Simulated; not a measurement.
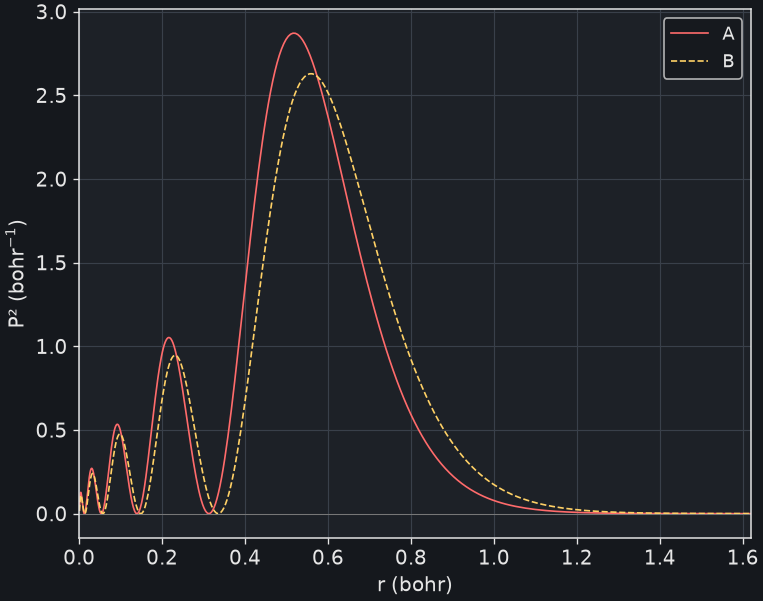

Two nuclei with the same 78 electrons, [Xe] 4f14 5d10, were computed: Cf²⁰⁺; No²⁴⁺. Level of theory: scalar-relativistic Kohn-Sham, LDA (Slater exchange, Perdew-Wang correlation), spin-unpolarised, spherical densities, finite nucleus. Computed with the in-house radial solver.

The plot shows P² of the 5s orbital in both runs (large components where relativistic).

Q: Assign A and B.

Answer: A is No²⁴⁺ (⟨r⟩ = 0.533 bohr, eigenvalue −1042 eV); B is Cf²⁰⁺ (⟨r⟩ = 0.578 bohr, eigenvalue −817.7 eV). The larger nuclear charge pulls the orbital in.

Two timed runs behind this took 0.14 s of wall time each, on one thread of Arm Neoverse V2. The hosts were shared with other jobs, which can slow a run.
